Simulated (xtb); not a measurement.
## Energy and gradient calculation, with input and output: C₃H₈Ge₂

The run: energy and gradient calculation of C₃H₈Ge₂. Method and program: GFN2-xTB, GBSA solvent acetone (xtb 6.7.1).

The geometry was optimised with GFN2-xTB.

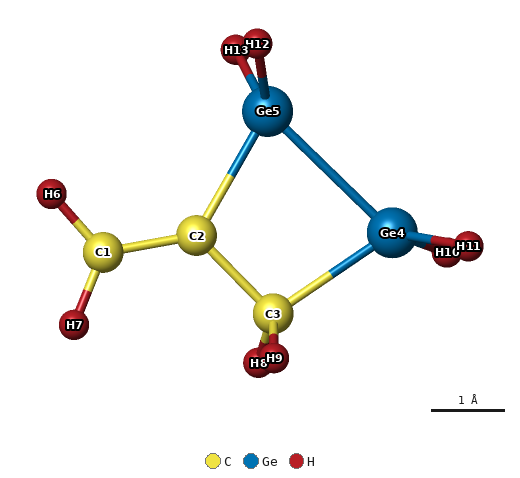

Figure 1. The structure as given in the input (ball-and-stick view, seen at a tilt; atoms are numbered from 1 in the order of the input). Sticks mark near contacts.

**Input file (coord)**
```
$coord
     -2.598675777540      1.881468021461      2.408455945836  c
     -0.934129417925      0.745459161642      0.931937335620  c
     -1.573159204228     -1.368804221111     -0.890684614320  c
      1.841613697493     -2.052261468605     -2.384097376089  ge
      2.750628655222      1.310033738636      0.546149747278  ge
     -2.042038050271      3.379453920452      3.674175606849  h
     -4.578863091752      1.373547433684      2.423365884959  h
     -2.983272838424     -0.756929799219     -2.266877664579  h
     -2.389747657202     -2.980683913633      0.105257745142  h
      1.982492780084     -1.689944278730     -5.227643864858  h
      2.790256212055     -4.732044291414     -1.989163513304  h
      4.269760589547      0.925550061319      2.953131706736  h
      3.465096308420      3.965136738257     -0.283969144748  h
$end
```

**File detailed.inp**
```
$gbsa
   gbsagrid=tight
$end
```

Hardware: 1 thread of Intel Xeon @ 2.70GHz, 189 GiB of memory available, shared host.

Launch command:
```bash
xtb coord --grad -I detailed.inp --chrg 0 --gbsa acetone > run.log 2> xtb.err
```

**What the program printed**
```
* xtb version 6.7.1
   ID    Z sym.   atoms
    1    6 c      1-3
    2   32 ge     4, 5
    3    1 h      6-13

           -------------------------------------------------
          |                Calculation Setup                |
           -------------------------------------------------

          program call               : xtb coord --grad -I detailed.inp --chrg 0 --gbsa acetone
          coordinate file            : coord
          omp threads                :                     1

           -------------------------------------------------
          |                 G F N 2 - x T B                 |
           -------------------------------------------------

      * Hamiltonian:
        H0-scaling (s, p, d)           1.850000    2.230000    2.230000
        zeta-weighting                 0.500000
      * Dispersion:
        s8                             2.700000
        a1                             0.520000
        a2                             5.000000
        s9                             5.000000
      * Repulsion:
        kExp                           1.500000    1.000000
        rExp                           1.000000
      * Coulomb:
        alpha                          2.000000
        third order                    shell-resolved
        anisotropic                    true
        a3                             3.000000
        a5                             4.000000
        cn-shift                       1.200000
        cn-exp                         4.000000
        max-rad                        5.000000

      * Solvation model:               GBSA
        Solvent                        acetone
        Parameter file                 internal GFN2-xTB/GBSA
        Dielectric constant                2.0700E+01
        Reference state                gsolv [1 M gas/solution]
        Free energy shift                  4.0156E-03 Eh       2.5198E+00 kcal/mol
        Temperature                        2.9815E+02 K
        Density                            7.9000E-01 kg/L
        Solvent mass                       5.8080E+01 g/mol
        Interaction kernel             Still
        Born radius scaling (c1)           1.6568E+00
        Born radii integrator          GBOBC
        Born offset                        0.0000E+00 a0       0.0000E+00 AA
        H-bond correction              true
        Ion screening                  false
        Surface tension                    1.0000E-05 Eh       1.5569E+01 dyn/cm
        Grid points                               974 per atom

          ...................................................
          :                      SETUP                      :
          :.................................................:
          :  # basis functions                  40          :
          :  # atomic orbitals                  38          :
          :  # shells                           20          :
          :  # electrons                        28          :
          :  max. iterations                   250          :
          :  Hamiltonian                  GFN2-xTB          :
          :  restarted?                      false          :
          :  GBSA solvation                   true          :
          :  PC potential                    false          :
          :  electronic temp.          300.0000000     K    :
          :  accuracy                    1.0000000          :
          :  -> integral cutoff          0.2500000E+02      :
          :  -> integral neglect         0.1000000E-07      :
          :  -> SCF convergence          0.1000000E-05 Eh   :
          :  -> wf. convergence          0.1000000E-03 e    :
          :  Broyden damping             0.4000000          :
          :  net charge                          0          :
          :  unpaired electrons                  0          :
          ...................................................

 iter      E             dE          RMSdq      gap      omega  full diag
   1    -14.3921124 -0.143921E+02  0.492E+00    4.26       0.0  T
   2    -14.4109189 -0.188065E-01  0.536E+00    4.10       1.0  T
   3    -14.4595720 -0.486531E-01  0.264E+00    4.44       1.0  T
   4    -14.4326665  0.269055E-01  0.242E+00    4.47       1.0  T
   5    -14.4591971 -0.265307E-01  0.762E-01    4.38       1.0  T
   6    -14.4612830 -0.208585E-02  0.175E-01    4.41       1.0  T
   7    -14.4613713 -0.883422E-04  0.120E-01    4.43       1.0  T
   8    -14.4613971 -0.257264E-04  0.301E-02    4.43       1.0  T
   9    -14.4613987 -0.166777E-05  0.248E-02    4.43       1.1  T
  10    -14.4613990 -0.242579E-06  0.127E-02    4.43       2.2  T
  11    -14.4613992 -0.275262E-06  0.574E-03    4.43       4.8  T
  12    -14.4613993 -0.309187E-07  0.373E-04    4.43      74.4  T
  13    -14.4613993 -0.321528E-09  0.102E-04    4.43     271.0  T

   *** convergence criteria satisfied after 13 iterations ***

         #    Occupation            Energy/Eh            Energy/eV
      -------------------------------------------------------------
         1        2.0000           -0.6398644             -17.4116
       ...           ...                  ...                  ...
         8        2.0000           -0.4767603             -12.9733
         9        2.0000           -0.4420385             -12.0285
        10        2.0000           -0.4372307             -11.8977
        11        2.0000           -0.4191807             -11.4065
        12        2.0000           -0.3985659             -10.8455
        13        2.0000           -0.3926745             -10.6852
        14        2.0000           -0.3849139             -10.4740 (HOMO)
        15                         -0.2221919              -6.0461 (LUMO)
        16                         -0.1875527              -5.1036
        17                         -0.1524102              -4.1473
        18                         -0.1433492              -3.9007
        19                         -0.1070076              -2.9118
       ...                                ...                  ...
        38                          1.4816685              40.3183
      -------------------------------------------------------------
                  HL-Gap            0.1627221 Eh            4.4279 eV
             Fermi-level           -0.3035529 Eh           -8.2601 eV

 SCC (total)                   0 d,  0 h,  0 min,  0.015 sec
 SCC setup                      ...        0 min,  0.001 sec (  6.949%)
 Dispersion                     ...        0 min,  0.000 sec (  0.609%)
 classical contributions        ...        0 min,  0.000 sec (  0.782%)
 integral evaluation            ...        0 min,  0.002 sec ( 15.569%)
 iterations                     ...        0 min,  0.007 sec ( 43.933%)
 molecular gradient             ...        0 min,  0.005 sec ( 30.927%)
 printout                       ...        0 min,  0.000 sec (  1.117%)

         :::::::::::::::::::::::::::::::::::::::::::::::::::::
         ::                     SUMMARY                     ::
         :::::::::::::::::::::::::::::::::::::::::::::::::::::
         :: total energy             -14.289528561869 Eh    ::
         :: total w/o Gsasa/hb       -14.281453549557 Eh    ::
         :: gradient norm              0.001341631894 Eh/a0 ::
         :: HOMO-LUMO gap              4.427893494988 eV    ::
         ::.................................................::
         :: SCC energy               -14.461381729071 Eh    ::
         :: -> isotropic ES           -0.002207571144 Eh    ::
         :: -> anisotropic ES          0.002248747373 Eh    ::
         :: -> anisotropic XC          0.007820739271 Eh    ::
         :: -> dispersion             -0.009190340489 Eh    ::
         :: -> Gsolv                  -0.008164355872 Eh    ::
         ::    -> Gelec               -0.000089343560 Eh    ::
         ::    -> Gsasa               -0.011833204508 Eh    ::
         ::    -> Ghb                 -0.000257358809 Eh    ::
         ::    -> Gshift               0.004015551005 Eh    ::
         :: repulsion energy           0.171853167202 Eh    ::
         :: add. restraining           0.000000000000 Eh    ::
         :: total charge              -0.000000000000 e     ::
         :::::::::::::::::::::::::::::::::::::::::::::::::::::

           -------------------------------------------------
          |                Property Printout                |
           -------------------------------------------------

    * Orbital Energies and Occupations

         #    Occupation            Energy/Eh            Energy/eV
      -------------------------------------------------------------
         1        2.0000           -0.6398644             -17.4116
         2        2.0000           -0.6128957             -16.6777
         3        2.0000           -0.6042888             -16.4435
         4        2.0000           -0.5738518             -15.6153
         5        2.0000           -0.5254742             -14.2989
         6        2.0000           -0.4877349             -13.2719
         7        2.0000           -0.4850462             -13.1988
         8        2.0000           -0.4767603             -12.9733
         9        2.0000           -0.4420385             -12.0285
        10        2.0000           -0.4372307             -11.8977
        11        2.0000           -0.4191807             -11.4065
        12        2.0000           -0.3985659             -10.8455
        13        2.0000           -0.3926745             -10.6852
        14        2.0000           -0.3849139             -10.4740 (HOMO)
        15                         -0.2221919              -6.0461 (LUMO)
        16                         -0.1875527              -5.1036
        17                         -0.1524102              -4.1473
        18                         -0.1433492              -3.9007
        19                         -0.1070076              -2.9118
        20                         -0.0903669              -2.4590
        21                         -0.0509222              -1.3857
        22                          0.0217484               0.5918
        23                          0.0261458               0.7115
        24                          0.0959731               2.6116
        25                          0.1275702               3.4714
       ...                                ...                  ...
        38                          1.4816685              40.3183
      -------------------------------------------------------------
                  HL-Gap            0.1627221 Eh            4.4279 eV
             Fermi-level           -0.3035529 Eh           -8.2601 eV

     #   Z          covCN         q      C6AA      α(0)
     1   6 c        2.842    -0.095    30.390     9.035
     2   6 c        2.949    -0.052    29.302     8.878
     3   6 c        3.770    -0.115    22.728     6.794
     4  32 ge       3.802     0.115   169.346    23.356
     5  32 ge       3.767     0.113   169.441    23.365
     6   1 h        0.926     0.035     2.517     2.481
     7   1 h        0.925     0.029     2.594     2.518
     8   1 h        0.924     0.038     2.472     2.459
     9   1 h        0.924     0.038     2.471     2.458
    10   1 h        0.933    -0.028     3.587     2.962
    11   1 h        0.933    -0.028     3.587     2.961
    12   1 h        0.933    -0.026     3.543     2.943
    13   1 h        0.933    -0.026     3.543     2.943

 Mol. C6AA /au·bohr⁶  :       3074.197750
 Mol. C8AA /au·bohr⁸  :     145495.791240
 Mol. α(0) /au        :         93.152292

Wiberg/Mayer (AO) data.
largest (>0.10) Wiberg bond orders for each atom

 ---------------------------------------------------------------------------
     #   Z sym  total        # sym  WBO       # sym  WBO       # sym  WBO
 ---------------------------------------------------------------------------
     1   6 c    3.993 --     2 c    1.947     6 h    0.969     7 h    0.968
     2   6 c    3.970 --     1 c    1.947     3 c    1.017     5 ge   0.880
     3   6 c    3.986 --     2 c    1.017     8 h    0.955     9 h    0.955
                             4 ge   0.901
     4  32 ge   3.423 --     3 c    0.901    10 h    0.827    11 h    0.827
                             5 ge   0.657
     5  32 ge   3.415 --     2 c    0.880    12 h    0.824    13 h    0.824
                             4 ge   0.657
     6   1 h    0.999 --     1 c    0.969
     7   1 h    0.998 --     1 c    0.968
     8   1 h    0.999 --     3 c    0.955
     9   1 h    0.999 --     3 c    0.955
    10   1 h    0.999 --     4 ge   0.827
    11   1 h    0.999 --     4 ge   0.827
    12   1 h    0.999 --     5 ge   0.824
    13   1 h    0.999 --     5 ge   0.824
 ---------------------------------------------------------------------------

Topologies differ in total number of bonds
Writing topology from bond orders to xtbtopo.mol

molecular dipole:
                 x           y           z       tot (Debye)
 q only:        0.257      -0.082      -0.141
   full:       -0.191      -0.038       0.012       0.495
molecular quadrupole (traceless):
                xx          xy          yy          xz          yz          zz
 q only:        0.728       0.250      -0.332      -0.075       0.110      -0.396
  q+dip:        1.215       0.337      -0.619       0.185      -1.307      -0.596
   full:        1.066       0.533      -0.477       0.314      -0.883      -0.589

           -------------------------------------------------
          | TOTAL ENERGY              -14.289528561869 Eh   |
          | GRADIENT NORM               0.001341631894 Eh/α |
          | HOMO-LUMO GAP               4.427893494988 eV   |
           -------------------------------------------------

------------------------------------------------------------------------
------------------------------------------------------------------------
 total:
 *  cpu-time:     0 d,  0 h,  0 min,  0.029 sec
 * ratio c/w:     0.997 speedup
 SCF:
 *  cpu-time:     0 d,  0 h,  0 min,  0.016 sec
 * ratio c/w:     0.995 speedup
```

**Standard error**
```
normal termination of xtb
```

**Results in brief**

```tsv
quantity	value
outcome	converged
electrons treated	28
total energy	−14.289529 hartree
dispersion energy	−0.009190 hartree
solvation energy	−0.008164 hartree
basis functions	40
largest force	0.043 eV/Å
HOMO	−10.47 eV
LUMO	−6.05 eV
dipole moment	0.50 D
peak memory	0.071 GiB
```

Settings noted for this run: method = gfn2-xtb; task = gradient; x = {"surface_grid": "tight"}; geo = {"prev": "A"}; sm = GBSA; solvent = acetone.
